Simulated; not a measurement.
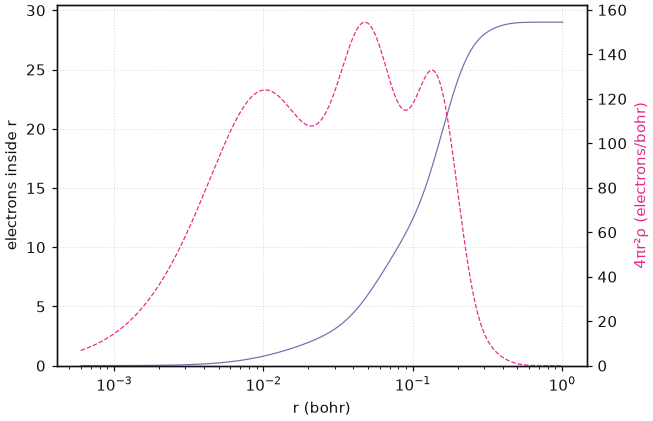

The Po⁵⁵⁺ ion in the configuration [Ar] 3d10 4s1. Computed with the in-house radial solver: Dirac Kohn-Sham, Slater X-alpha with alpha = 0.733, spin-unpolarised, spherical densities, point nucleus.

The plot shows the number of electrons inside radius r (solid) and the radial density 4πr²ρ (dashed).

Question: Describe it and give its main numbers.

Answer: The count levels off at 29 electrons. Half of them lie within 0.117 bohr, 90 % within 0.233 bohr and 99 % within 0.391 bohr. The radial density has minima at 0.0208 and 0.0894 bohr, where the count stands at 2.1 and 11.2; these part the shells that the density resolves.

The run behind this took 0.06 s on one thread (processor not recorded).
